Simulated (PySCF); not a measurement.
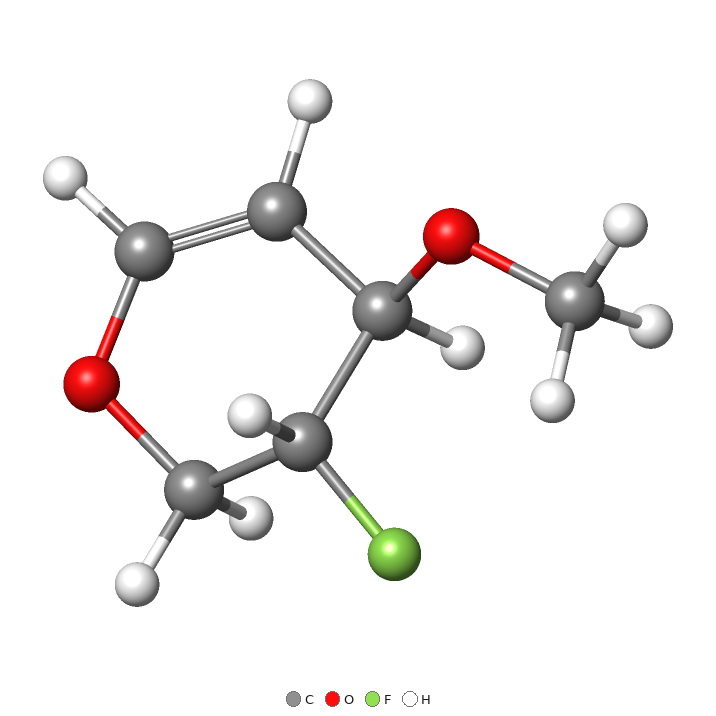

(Drawn from a calculation with PySCF.)

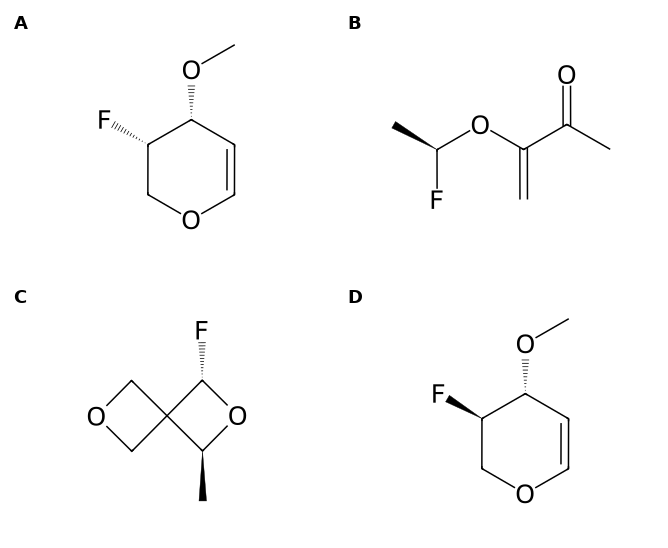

### Which structural formula matches the 3D model?

D, `CO[C@@H]1C=COC[C@H]1F`.

Cost: 4 timed runs behind this (inputs of 18 atoms) took 5.3 to 9.5 min of wall time each, on one thread of Intel Xeon at 2.5 GHz. The hosts were shared with other jobs.
